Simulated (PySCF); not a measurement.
# AlH2Br (SMILES [AlH2][Br]) at PBE/STO-3G

What is the vertical singlet–triplet gap of AlH2Br at PBE/STO-3G? Input form: a Python script.

Program for the calculation: PySCF 2.14.0.

36 further runs of the same task are left out: 24 for a known fault of the program, 2 that didn't finish, 10 set aside as unsound or not needed.

## 1. The system as given

AlH2Br has 4 atoms, charge 0, and is taken as a singlet. SMILES: `[AlH2][Br]`. The coordinates come from a PBE0-D4/def2-TZVP relaxation.

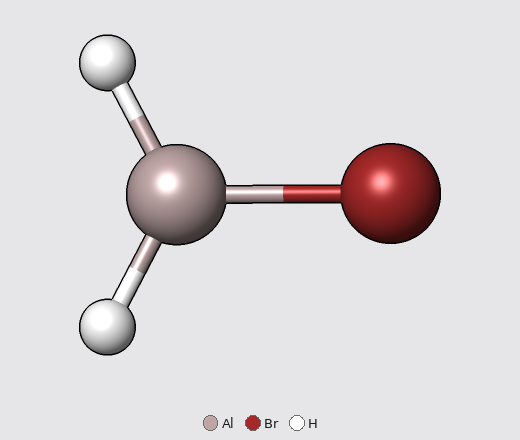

The structure, seen from a chosen angle (aluminium light grey, bromine red, hydrogen white).

## 2. The energy at PBE/STO-3G

Contents of run.py:

```python
from pyscf import gto, dft

system = gto.M(
    atom=[
    ('Al', (-0.148300, -0.064700, -0.110300)),
    ('Br', (1.684900, 0.496600, 1.079700)),
    ('H', (-0.561600, -1.584800, -0.139200)),
    ('H', (-0.919700, 1.092700, -0.850400)),
],
    verbose=3,
    basis='sto-3g',
    max_memory=1860,
)

myscf = dft.RKS(system)
myscf.xc = 'pbe'
myscf.grids.level = 5
myscf.conv_tol = 1e-10
myscf.kernel()
if not myscf.converged:
    myscf = myscf.newton().run(myscf.mo_coeff, myscf.mo_occ)

etot = myscf.e_tot
print('Final energy', etot)
```

On the command line:

```sh
OMP_NUM_THREADS=1 python run.py
```

The log of the run:

```text
converged SCF energy = -2786.15562369973
Final energy -2786.1556236997317
```

Run time: 2.9 s. Hardware: 1 thread of Arm Neoverse V2, shared host; peak memory 0.24 GiB.

## 3. The triplet, same level

Contents of input.py:

```python
from pyscf import gto, dft

mol = gto.M(
    atom=[
    ('Al', (-0.148300, -0.064700, -0.110300)),
    ('Br', (1.684900, 0.496600, 1.079700)),
    ('H', (-0.561600, -1.584800, -0.139200)),
    ('H', (-0.919700, 1.092700, -0.850400)),
],
    spin=2,
    basis='sto-3g',
    max_memory=1860,
    verbose=4,
)

mf = dft.UKS(mol, xc='pbe')
mf.conv_tol = 1e-10
mf.grids.level = 5
mf.kernel()
if not mf.converged:
    mf = mf.newton().run(mf.mo_coeff, mf.mo_occ)

etot = mf.e_tot
print(f'total energy: {etot:.8f} hartree')
```

On the command line:

```sh
OMP_NUM_THREADS=1 python input.py
```

The log of the run:

```text
PySCF version 2.14.0

[INPUT] num. atoms = 4
[INPUT] num. electrons = 50
[INPUT] charge = 0
[INPUT] spin (= nelec alpha-beta = 2S) = 2
[INPUT] symmetry False subgroup None
[INPUT] Mole.unit = angstrom
[INPUT] Symbol           X                Y                Z      unit          X                Y                Z       unit  Magmom
[INPUT]  1 Al    -0.148300000000  -0.064700000000  -0.110300000000 AA   -0.280246384273  -0.122265280259  -0.208436791540 Bohr   0.0
[INPUT]  2 Br     1.684900000000   0.496600000000   1.079700000000 AA    3.183999547280   0.938437993459   2.040337296693 Bohr   0.0
[INPUT]  3 H     -0.561600000000  -1.584800000000  -0.139200000000 AA   -1.061270191556  -2.994837962211  -0.263049876539 Bohr   0.0
[INPUT]  4 H     -0.919700000000   1.092700000000  -0.850400000000 AA   -1.737981116762   2.064903736312  -1.607023096330 Bohr   0.0

[... 46 lines left out ...]
[... the frontier-level lines of each cycle are left out ...]
[... 11 lines left out ...]
[... 11 lines left out ...]
[... 11 lines left out ...]
[... 11 lines left out ...]
[... 5 lines left out ...]

cycle= 10 E= -2785.91291498427  delta_E= -5.28e-11  |g|= 5.73e-05  |ddm|= 0.000322


cycle= 11 E= -2785.9129149902  delta_E= -5.94e-09  |g|= 6.98e-06  |ddm|= 0.000209


cycle= 12 E= -2785.9129149903  delta_E= -9.78e-11  |g|= 9.4e-07  |ddm|= 2.11e-05


Extra cycle  E= -2785.91291499024  delta_E= 6.23e-11  |g|= 5.71e-06  |ddm|= 2.38e-05
converged SCF energy = -2785.91291499024  <S^2> = 2.0009522  2S+1 = 3.0006347
total energy: -2785.91291499 hartree
```

Wall time 6.3 s (1 thread of Arm Neoverse V2, shared host); peak memory 0.24 GiB.

## 4. Summary of results

At PBE/STO-3G:

| quantity | value |
| --- | --- |
| singlet: total energy | -2786.15562 Eh |
| singlet: dipole moment | 1.93 D |
| singlet: HOMO energy | -3.22 eV |
| singlet: LUMO energy | 2.43 eV |
| singlet: HOMO–LUMO gap | 5.65 eV |
| triplet: total energy | -2785.91291 Eh |
| triplet: dipole moment | 0.01 D |
| triplet: ⟨S²⟩ | 2.001 |
| vertical energy of the triplet above the singlet | 6.604 eV |

At this shape the triplet lies 6.60 eV (637 kJ/mol) above the singlet. In a minimal basis such a difference can be off by several eV, whatever the method. Mulliken charges (singlet) run from -0.29 on Br2 to +0.70 on Al1; they depend strongly on the basis.
